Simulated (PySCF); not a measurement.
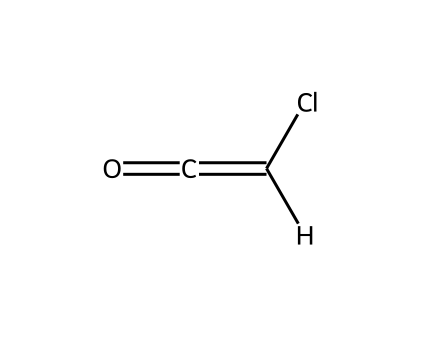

Simulated data, not a measurement (program: PySCF).

A structural formula.

Question: Give its SMILES.

Answer: O=C=CCl

Question: Give the formula, hydrogens included.

Answer: C2HClO.

Question: An optimisation with PBE0-D3(BJ)/def2-TZVP gave a structure of which point group?

Answer: Cs.

Timing: the PBE0-D3(BJ)/def2-TZVP geometry optimisation behind this (5 atoms in its input) took 28 s on one thread of Arm Neoverse V1, with a peak memory of 0.52 GiB. The host was shared, so the time is rough.
